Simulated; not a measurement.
**How methods differ on H3PO2 (SMILES O=[PH2]O)**

H3PO2: 6 atoms, total charge 0, spin state singlet. As SMILES, `O=[PH2]O`. The shape is that of a GFN2-xTB optimisation. This is one conformer, not always the lowest.

| atom | x (Å) | y (Å) | z (Å) |
| --- | --- | --- | --- |
| O | -0.2881 | -1.5169 | -0.9086 |
| P | -0.1619 | -0.1801 | -0.3715 |
| O | 0.5355 | -0.1851 | 1.0669 |
| H | -1.3513 | 0.5063 | -0.1566 |
| H | 0.6162 | 0.7035 | -1.1105 |
| H | 0.6496 | 0.6723 | 1.4802 |

Each level gives the energy change with the O3–H6 bond stretched from 0.959 to 1.198 Å (eV). The values are calculated.

| level | kind | program | value (eV) | less FCI/STO-3G | CPU time (all runs) |
| --- | --- | --- | --- | --- | --- |
| BLYP/STO-3G (restricted) | GGA | unnamed code | 0.27 | -0.18 | 2.8 s |
| PBE/STO-3G (restricted) | GGA | unnamed code | 0.33 | -0.12 | 2.8 s |
| revPBE/STO-3G (restricted) | GGA | unnamed code | 0.31 | -0.14 | 2.8 s |
| CAM-B3LYP/STO-3G (restricted) | range-separated hybrid | unnamed code | 0.55 | +0.10 | 3.1 s |
| HSE06/STO-3G (restricted) | range-separated hybrid | unnamed code | 0.55 | +0.10 | 3.2 s |
| wB97M-V/STO-3G (restricted) | range-separated hybrid | unnamed code | 0.56 | +0.11 | 47 s |
| wB97X/STO-3G (restricted) | range-separated hybrid | unnamed code | 0.59 | +0.14 | 12 s |
| RPA@PBE/STO-3G (restricted) | RPA | unnamed code | 0.33 | -0.12 | 4.1 s |
| FCI/STO-3G | exact in the basis | unnamed code | 0.45 | 0.00 | 1.8 min |

FCI/STO-3G is exact within its basis and frozen core, so for wave-function methods in that basis the difference is their error; functionals converge differently with the basis, so for them it is only a difference. The first shape isn't each level's own minimum. The values span 0.27 to 0.59 eV. All rows use very small basis sets, so none should be taken for the real molecule's value. CPU times are rough (shared hosts).

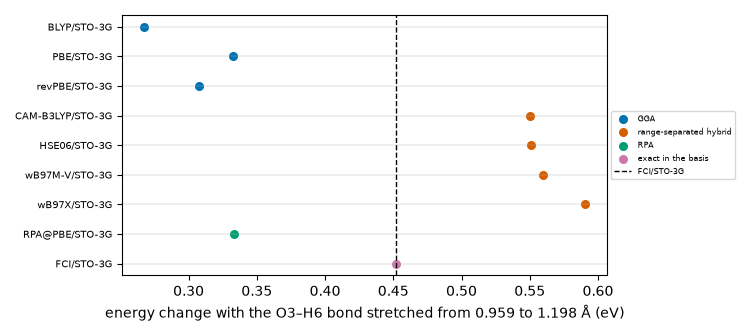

The values of the table, level by level.
